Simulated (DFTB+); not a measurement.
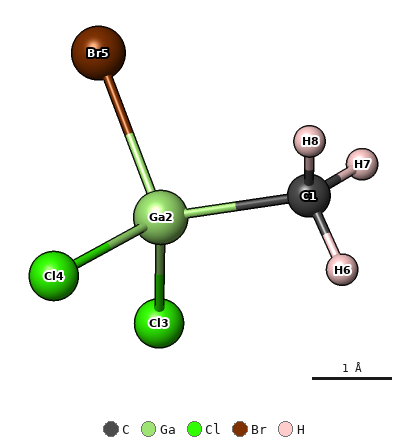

Fig. 1: The input geometry (ball-and-stick view, seen at a tilt; atoms are numbered from 1 in the order of the input). Sticks mark near contacts.

## Energy and gradient calculation of CH₃BrCl₂Ga (charge −1)

System: CH₃BrCl₂Ga, charge −1, SMILES [CH3][Ga-]([Cl])([Cl])[Br].
Method: GFN2-xTB, R-SCC, dispersion built in (DFTB+ 25.1).

The geometry comes from this level: GFN2-xTB.

What the program printed:
```
|  DFTB+ development version (commit: a23bfb2)

Reading input file 'dftb_in.hsd'
Parser version: 14

--------------------------------------------------------------------------------

Processed input in HSD format written to 'dftb_pin.hsd'

Starting initialization...
--------------------------------------------------------------------------------
WARNING!
-> Dipole printed for a charged system : origin dependent quantity
OpenMP threads:              1
Chosen random seed:          492514788
Current stacksize:           unlimited
Mode:                        Static calculation
Self consistent charges:     Yes
SCC-tolerance:                 0.100000E-04
Max. scc iterations:                    100
Shell resolved Hubbard:      Yes
Spin polarisation:           No
Nr. of up electrons:            16.000000
Nr. of down electrons:          16.000000
Periodic boundaries:         No
Electronic solver:           Relatively robust
Mixer:                       Broyden mixer
Mixing parameter:                  0.200000
Nr. of chrg. vec. in memory:            100
Max. SCC-cycles:                        100
tblite library version:      0.3.0
-> parametrization:          GFN2-xTB
-> repulsion:                Yes
-> dispersion:               Yes
-> halogen bonding:          No
-> electrostatics:           Yes
   -> isotropic:             Yes
   -> anisotropic:           Yes
   -> third-order:           Yes
Electronic temperature:              0.950045E-03 H      0.258520E-01 eV
Initial charges:             Set automatically (system chrg:  -0.100E+01)
Included shells:             C:  s, p
                            Ga:  s, p, d
                            Cl:  s, p, d
                            Br:  s, p, d
                             H:  s
Extra options:
                             Mulliken analysis
                             Force calculation
Force type                   original

--------------------------------------------------------------------------------

***  Geometry step: 0

 iSCC Total electronic   Diff electronic      SCC error
    1   -0.18348483E+02    0.00000000E+00    0.13791865E+01
    2   -0.18479933E+02   -0.18348483E+02    0.91111511E+00
    3   -0.18560064E+02   -0.13144982E+00    0.57426192E+00
    4   -0.18559597E+02   -0.80130746E-01    0.44843641E+00
    5   -0.18566477E+02    0.46661876E-03    0.34361791E+00
    6   -0.18569834E+02   -0.68801014E-02    0.20455684E+00
    7   -0.18570212E+02   -0.33571440E-02    0.15105936E+00
    8   -0.18576690E+02   -0.37736721E-03    0.58558851E-01
    9   -0.18576464E+02   -0.64779004E-02    0.60376216E-01
   10   -0.18580144E+02    0.22587247E-03    0.27806080E-01
   11   -0.18579927E+02   -0.36805298E-02    0.26854647E-01
   12   -0.18579805E+02    0.21747396E-03    0.10418856E-01
   13   -0.18579463E+02    0.12180598E-03    0.65881675E-02
   14   -0.18579559E+02    0.34201750E-03    0.33917594E-02
   15   -0.18579591E+02   -0.96534710E-04    0.81281908E-03
   16   -0.18579593E+02   -0.31529042E-04    0.51064714E-03
   17   -0.18579585E+02   -0.16225142E-05    0.35897731E-03
   18   -0.18579591E+02    0.76015487E-05    0.10186145E-03
   19   -0.18579590E+02   -0.60839932E-05    0.39094468E-04
   20   -0.18579590E+02    0.10494723E-05    0.10918023E-04
   21   -0.18579590E+02    0.28286466E-06    0.40563919E-05

Total Energy:                      -18.5276035956 H         -504.1617 eV
Extrapolated to 0K:                -18.5276035956 H         -504.1617 eV
Total Mermin free energy:          -18.5276035956 H         -504.1617 eV
Force related energy:              -18.5276035956 H         -504.1617 eV

--------------------------------------------------------------------------------
--------------------------------------------------------------------------------
SCC                                    +       0.03 ( 82.4%)       0.03 ( 84.8%)
--------------------------------------------------------------------------------
Missing                                +       0.01 ( 17.6%)       0.00 ( 15.2%)
Total                                  =       0.03 (100.0%)       0.03 (100.0%)
--------------------------------------------------------------------------------
```

File detailed.out:
```
Fermi distribution function

Calculation with static geometry

********************************************************************************
 iSCC Total electronic   Diff electronic      SCC error
   21   -0.18579590E+02    0.28286466E-06    0.40563919E-05
********************************************************************************

 Total charge:    -1.00000000

 Atomic gross charges (e)
 Atom           Charge
    1      -0.09717462
    2      -0.16228321
    3      -0.27988876
    4      -0.27964908
    5      -0.21591276
    6       0.00651509
    7       0.01427027
    8       0.01412306

Nr. of electrons (up):     32.00000000
Atom populations (up)
 Atom       Population
    1       4.09717462
    2       3.16228321
    3       7.27988876
    4       7.27964908
    5       7.21591276
    6       0.99348491
    7       0.98572973
    8       0.98587694

l-shell populations (up)
 Atom Sh.   l       Population
    1   1   0       1.03371143
    1   2   1       3.06346318
    2   1   0       1.24904267
    2   2   1       0.88378264
    2   3   2       1.02945790
    3   1   0       1.91413834
    3   2   1       5.36572221
    3   3   2       0.00002821
    4   1   0       1.91414358
    4   2   1       5.36547919
    4   3   2       0.00002632
    5   1   0       1.93611441
    5   2   1       5.24219621
    5   3   2       0.03760214
    6   1   0       0.99348491
    7   1   0       0.98572973
    8   1   0       0.98587694

Orbital populations (up)
 Atom Sh.   l   m       Population  Label
    1   1   0   0       1.03371143  s
    1   2   1  -1       0.96596440  p_y
    1   2   1   0       1.05581996  p_z
    1   2   1   1       1.04167883  p_x
    2   1   0   0       1.24904267  s
    2   2   1  -1       0.25956475  p_y
    2   2   1   0       0.31711027  p_z
    2   2   1   1       0.30710763  p_x
    2   3   2  -2       0.17633118  d_xy
    2   3   2  -1       0.20747277  d_yz
    2   3   2   0       0.23739368  d_z2
    2   3   2   1       0.20840489  d_xz
    2   3   2   2       0.19985537  d_x2-y2
    3   1   0   0       1.91413834  s
    3   2   1  -1       1.77763833  p_y
    3   2   1   0       1.86362303  p_z
    3   2   1   1       1.72446086  p_x
    3   3   2  -2       0.00013641  d_xy
    3   3   2  -1       0.00001553  d_yz
    3   3   2   0      -0.00017442  d_z2
    3   3   2   1      -0.00012056  d_xz
    3   3   2   2       0.00017124  d_x2-y2
    4   1   0   0       1.91414358  s
    4   2   1  -1       1.85987721  p_y
    4   2   1   0       1.68045177  p_z
    4   2   1   1       1.82515021  p_x
    4   3   2  -2       0.00020181  d_xy
    4   3   2  -1      -0.00008591  d_yz
    4   3   2   0      -0.00004874  d_z2
    4   3   2   1      -0.00003444  d_xz
    4   3   2   2      -0.00000640  d_x2-y2
    5   1   0   0       1.93611441  s
    5   2   1  -1       1.59795038  p_y
    5   2   1   0       1.83260181  p_z
    5   2   1   1       1.81164402  p_x
    5   3   2  -2       0.00174307  d_xy
    5   3   2  -1       0.00041828  d_yz
    5   3   2   0       0.01469283  d_z2
    5   3   2   1       0.00808597  d_xz
    5   3   2   2       0.01266198  d_x2-y2
    6   1   0   0       0.99348491  s
    7   1   0   0       0.98572973  s
    8   1   0   0       0.98587694  s

Fermi level:                        -0.1426932696 H           -3.8829 eV
Band energy:                       -13.3149555054 H         -362.3184 eV
TS:                                  0.0000000000 H            0.0000 eV
Band free energy (E-TS):           -13.3149555054 H         -362.3184 eV
Extrapolated E(0K):                -13.3149555054 H         -362.3184 eV
Input / Output electrons (q):     32.0000000000     32.0000000000

Energy H0:                         -18.6439111767 H         -507.3266 eV
Energy SCC:                          0.0643214357 H            1.7503 eV
Total Electronic energy:           -18.5795897411 H         -505.5764 eV
Repulsive energy:                    0.0599979409 H            1.6326 eV
Total energy:                      -18.5276035956 H         -504.1617 eV
Extrapolated to 0:                 -18.5276035956 H         -504.1617 eV
Total Mermin free energy:          -18.5276035956 H         -504.1617 eV
Force related energy:              -18.5276035956 H         -504.1617 eV

Non-constrained calculation

SCC converged

Total Forces
    1     -0.000032119441     -0.000302412967     -0.000311624238
    2      0.000195435412      0.000094757330     -0.000082740564
    3     -0.000069662911     -0.000024781530      0.000040739654
    4     -0.000035694948      0.000006680313      0.000079936311
    5     -0.000106595592     -0.000079838840      0.000029593140
    6      0.000061584136      0.000256137135      0.000058376444
    7      0.000030888240      0.000022788636      0.000133371073
    8     -0.000043834895      0.000026669923      0.000052348182

Maximal derivative component:        0.311624E-03 au

Warning: dipole moment is not defined absolutely!
Dipole moment:   -2.46276588   -2.01904688    2.01093019 au
Dipole moment:   -6.25972698   -5.13190569    5.11127512 Debye
```

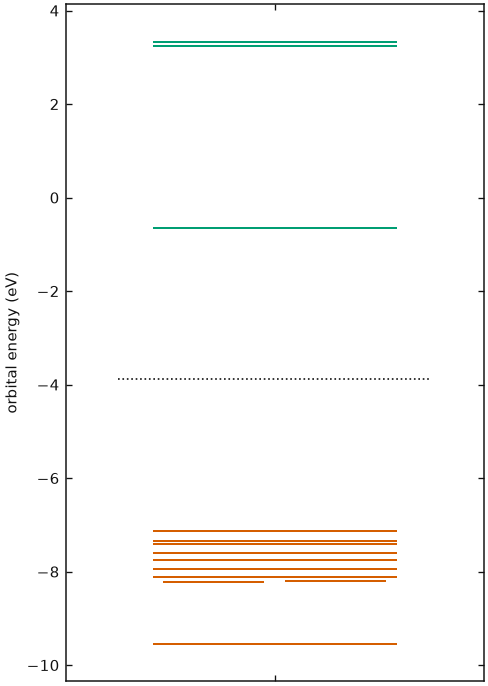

Fig. 2: Orbital energies near the frontier; the dotted line parts filled from empty levels, and levels within 0.02 eV of each other stand side by side. Highest filled −7.12 eV, lowest empty −0.65 eV, 6.47 eV apart.

This output came from the following input.

Input (dftb_in.hsd):
```
# GFN2-XTB energy and gradient
Geometry = GenFormat {
  8 C
  C Ga Cl Br H
     1  1     -0.785790     -0.172500      0.847620
     2  2      0.585220      0.065540     -0.659090
     3  3      2.304980     -1.236170     -0.411050
     4  3     -0.284680     -0.282860     -2.617390
     5  4      1.346540      2.300010     -0.582980
     6  5     -1.170630     -1.196990      0.865470
     7  5     -0.351060      0.028380      1.831230
     8  5     -1.644590      0.494590      0.726180
}

Hamiltonian = xTB {
  Method = "GFN2-xTB"
  Charge = -1
  SCCTolerance = 1e-05
}

Analysis = {
  PrintForces = Yes
}

Options = {
  WriteResultsTag = Yes
}

ParserOptions = {
  ParserVersion = 14
}
```

Command:
```bash
dftb+ > dftb.out
```

Results in brief:

| quantity | value |
| --- | --- |
| outcome | converged |
| Mermin free energy | −18.527604 hartree |
| basis functions | 43 |
| largest force | 0.022 eV/Å |
| HOMO | −7.12 eV |
| LUMO | −0.65 eV |
| hardware | 1 thread of Intel Xeon @ 2.50GHz (Skylake/Cascade Lake), 32 GiB of memory available, shared host |
| peak memory | 0.073 GiB |

Notes:

Settings noted for this run: scf_conv.

The DFTB+ run behind this (8 atoms in its input) needed 0.08 s on one thread of Intel Xeon Platinum 8259CL (Skylake/Cascade Lake). The machine was shared with other jobs, which can slow a run.
